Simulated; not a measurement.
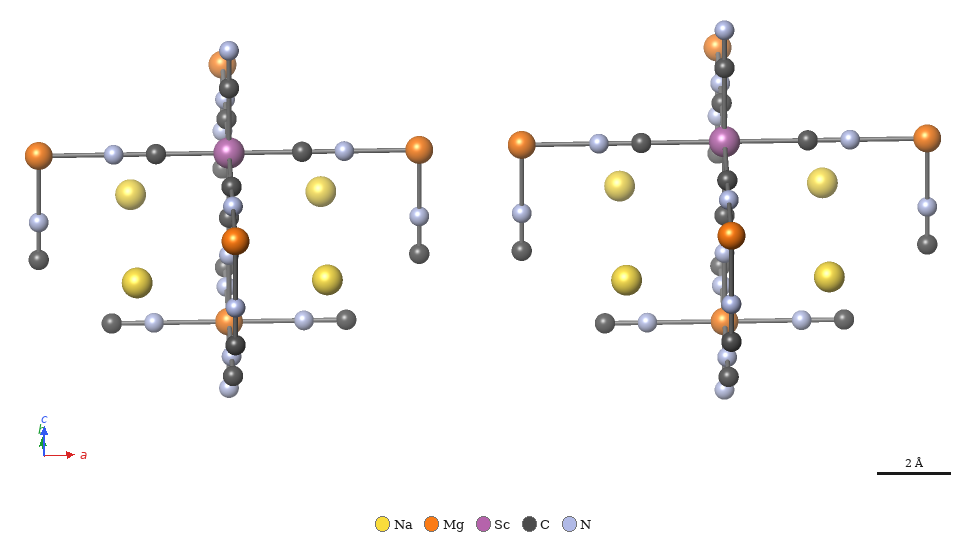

Two geometries of a crystal of Na2MgScC6N6 (a generated structure, set up in Fm-3m) (coarse preliminary run), drawn at one scale. One is the start of a relaxation, the other its converged end. A ball-and-stick model of the atoms within 5.8 Å of the atom that moves most (axes of the conventional cell (4 times the calculation's cell)), seen from a free direction. Lengths and directions refer to the drawn axes.

Computed with DFT PBE, scalar-relativistic, plane waves, PAW. Set-up: plane-wave cutoff 420 eV; k-point mesh 4 × 4 × 4; occupations gaussian; smearing width 0.1 eV; no spin polarisation; cell and atoms relaxed; force threshold 0.04 eV/Å; at most 70 steps.

Question: Which geometry has the lower energy?

Answer: The right one is the relaxed one. The largest moves relative to the cell, 0.15 Å, are those of C atoms. By element the largest moves are C 0.15 Å, N 0.08 Å. Sc and Na and Mg stay in place. The volume changes by +21.0 %, with a = b = c 10.534 → 11.226 Å (+6.6 %). Among the contacts that change: C–Sc 2.022 → 2.304 Å, Mg–N 2.075 → 2.135 Å. The space group stays Fm-3m (No. 225). After 4 accepted moves (6 points after the start) the energy has fallen by 2.914 eV per cell of the calculation. The largest force component goes from 3 to 0.018 eV/Å. The pressure goes from 11.15 to 0.15 GPa. At 2 points the geometry stayed and the basis and grid were re-selected for the new cell (energy shift of 0.212 eV per cell of the calculation at most each time).

Timing: the PBE cell relaxation behind this (16 atoms in its input) took 1.7 min on one thread of Arm Neoverse V2, with a peak memory of 0.62 GiB. Launch command: `dft run input.yaml --threads 1 --pin off --max-ram 2560MiB --backend cpu --events-out ev --progress --plain --runs-dir out`. The host was shared, so the time is rough. The program was a development build.
